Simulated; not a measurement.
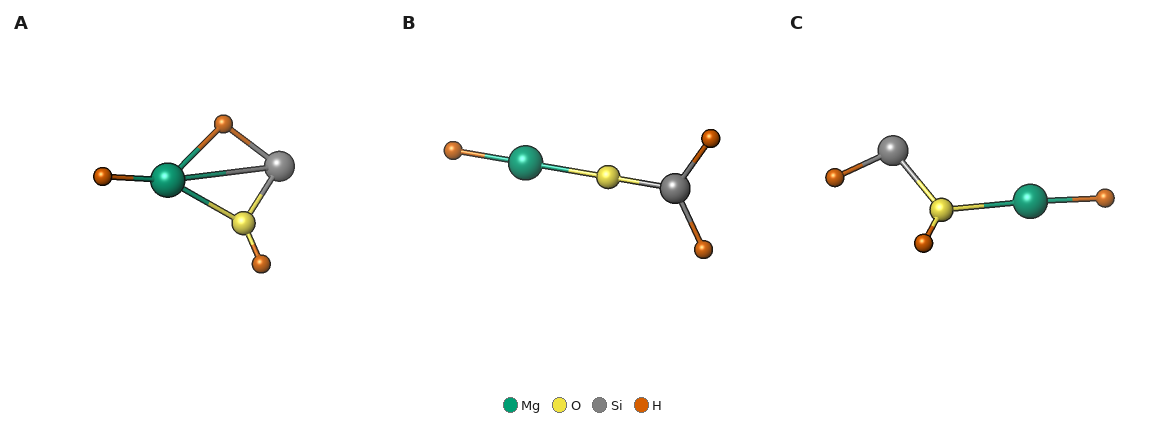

3 stationary structures of one formula. Charge +1, singlet. Geometries: PBE0-D4/def2-TZVP. Electronic energies: r2SCAN-D4/def2-TZVPP, without zero-point energy. No frequency run is at hand to confirm each as a minimum.

Rank them by energy, lowest first.

B is lowest; A lies 1.008 eV above it (Cs), C lies 1.253 eV above it (Cs).

Time and hardware: 3 timed runs behind this (r2SCAN-D4/def2-TZVPP; inputs of 6 atoms) took 4.5 to 5 s of wall time each, on 2 threads of Arm Neoverse N1. The hosts were shared, so the times are rough. The program was a development build.
